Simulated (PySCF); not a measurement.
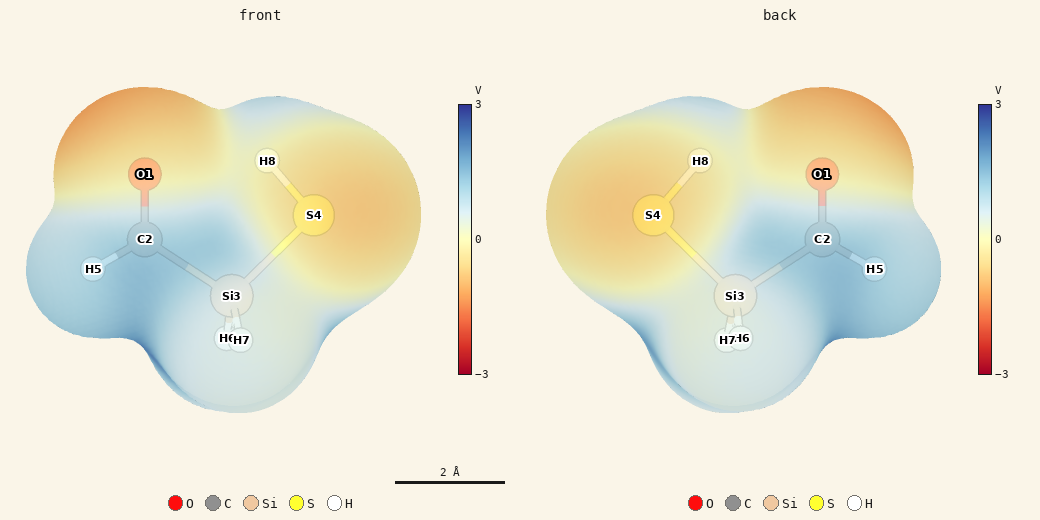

The picture shows: CH4OSSi (SMILES O=C[SiH2]S). The electrostatic potential painted on the density surface at 0.002 e/bohr³, seen from the front and from behind; red is negative and blue positive.

Geometry: GFN2-xTB.

The calculation used PySCF 2.14.0, B3LYP/def2-SVPD, SCF density, gas phase.

```csv
atom,x (Å),y (Å),z (Å)
O,0.7714,-1.7173,0.0107
C,1.0601,-0.5549,-0.1145
Si,-0.2428,0.8560,-0.0294
S,-2.0611,-0.1958,0.3039
H,2.1165,-0.2699,-0.2856
H,-0.2523,1.5545,-1.3072
H,0.0879,1.7244,1.0918
H,-1.4708,-1.3875,0.3057
```

Describe the electrostatic potential map.

The most negative region (about −1.2 V) lies over O1, the most positive (about +2.1 V) over Si3. O1 is a likely acceptor of a hydrogen bond.

The TDDFT B3LYP/def2-SVPD run behind this (8 atoms in its input) needed 10 s (wall time) on one thread of Arm Neoverse V1, with a peak memory of 0.51 GiB. The host was shared with other jobs, which can slow a run.
